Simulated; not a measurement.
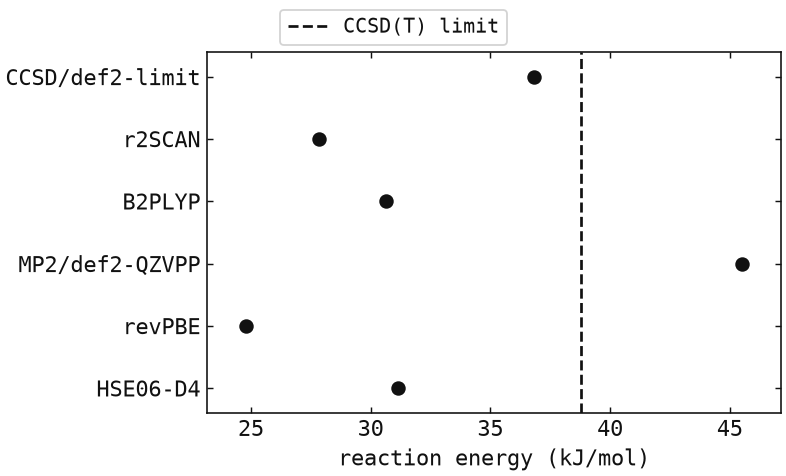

Electronic reaction energy of C₂H₇ClSi₂ (ClC1C[SiH2][SiH2]1) + H₂O (O) → C₂H₈OSi₂ (OC1C[SiH2][SiH2]1) + HCl (Cl) (SMILES in brackets) at several levels (functionals in def2-TZVPP unless a basis is named), isolated molecules at PBE0-D4 triple-zeta geometries, minima by their frequencies, no zero-point or thermal terms. The line is frozen-core CCSD(T) at the basis limit (MP2 extrapolated from triple and quadruple zeta, plus CCSD(T) less MP2 in a smaller set). B2PLYP holds a correlation term that converges slowly with the basis, so part of the distance to the limit is basis error. No dispersion term is added to r2SCAN, B2PLYP and revPBE. The distance of MP2/def2-QZVPP to the limit includes basis error. The limit lies 6.2 kJ/mol from CCSD(T)/def2-TZVPP, so the line itself is uncertain by a part of that.

### What do zero-point energy and temperature add?

Zero-point change −3.8 kJ/mol; at 298.15 K and 1 bar the CCSD(T) limit plus thermal terms gives an enthalpy of reaction of 34.6 and a free energy of 35.5 kJ/mol (harmonic PBE0-D4 modes, ideal gas).

### What range do the values span, the line included?

From 24.8 kJ/mol (revPBE) to 45.5 kJ/mol (MP2/def2-QZVPP).

Caveats: one conformer of each flexible molecule.
